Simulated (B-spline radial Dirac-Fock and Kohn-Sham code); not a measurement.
Fr⁶⁺ in the configuration [Xe] 4f14 5d10 6s2 6p1. Computed with a B-spline radial atomic code: independent-particle rates on relativistic LDA orbitals of the hole state (multipoles to L = 3), energies from Dirac–Fock ΔSCF.

A figure with this caption is to be made: «X-ray emission lines that fill an M5 (3d5/2) hole, broadened by a Gaussian of 100 eV full width, as by a silicon detector. Multiplet splitting by the open shell is left out.» What will it show?

The strongest line is M5-N7 (Mα1) at 2.7459 keV with 91.8 % of the photons, then M5-N6 (Mα2) at 2.7386 keV (4.7 %), M5-N3 (Mζ1) at 2.1560 keV (2.9 %), M5-O3 at 2.8538 keV (0.62 %), M5-P3 at 3.0023 keV (0.022 %). The hole has a width of 3.18 eV and a fluorescence yield of 0.0360.

The computed plot:

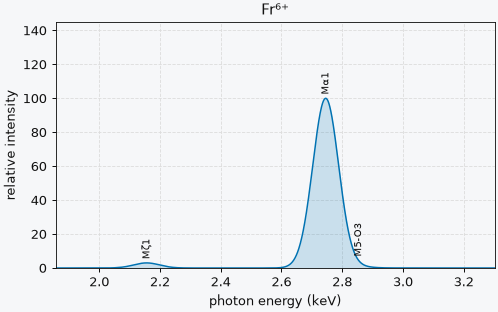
